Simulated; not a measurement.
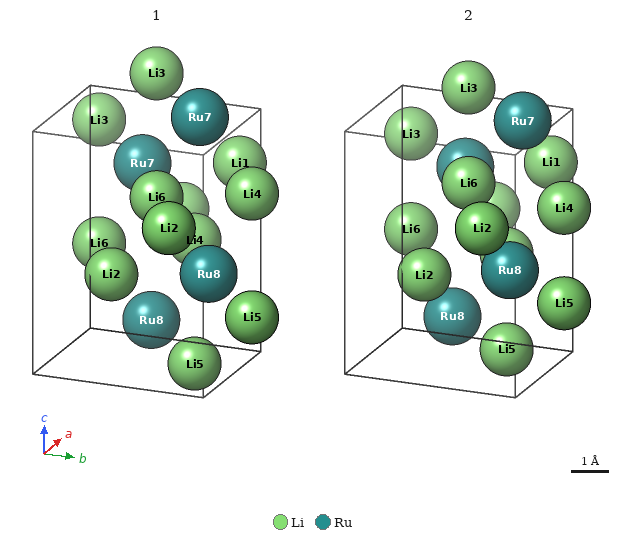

Two geometries of solid Li3Ru (a generated structure, set up in Cmcm), drawn at one scale. One is the start of a relaxation, the other its converged end. The picture is a spheres-only view of the cell of the calculation, repeated 2 × 1 × 1 with one cell outlined, seen from a free direction.

All numbers below come from DFT, PAW plane waves, r2SCAN. Set-up: plane-wave cutoff 500 eV; k-point mesh 6 × 6 × 3; occupations fermi dirac; smearing width 0.1 eV; no spin polarisation; atoms relaxed in a fixed cell; force threshold 0.03 eV/Å; at most 40 steps.

Which of the two is the end point?

Answer. Structure 1 is the relaxed one. The start is a swapped structure. The largest moves, 0.45 Å, are those of Li3, Li4, Li5 and Li6. Li5 goes along −c. By element the largest moves are Li 0.45 Å, Ru 0.35 Å. The cell doesn't change. Some distances before and after: Li1–Ru7 2.741 → 2.359 Å, Li1–Li4 2.788 → 2.433 Å, Li1–Ru7 (another image) 2.334 → 2.645 Å, Li1–Li3 2.840 → 3.083 Å. The space group stays Cmcm (No. 63). Over 6 accepted moves (7 points after the start) the energy falls by 178 meV per atom. The largest force component goes from 1.4 to 0.011 eV/Å. 1 step only repeated the SCF at the same geometry. Cost: 92 s on 2 threads of Arm Neoverse V2, on a shared host, peak memory 0.67 GiB.
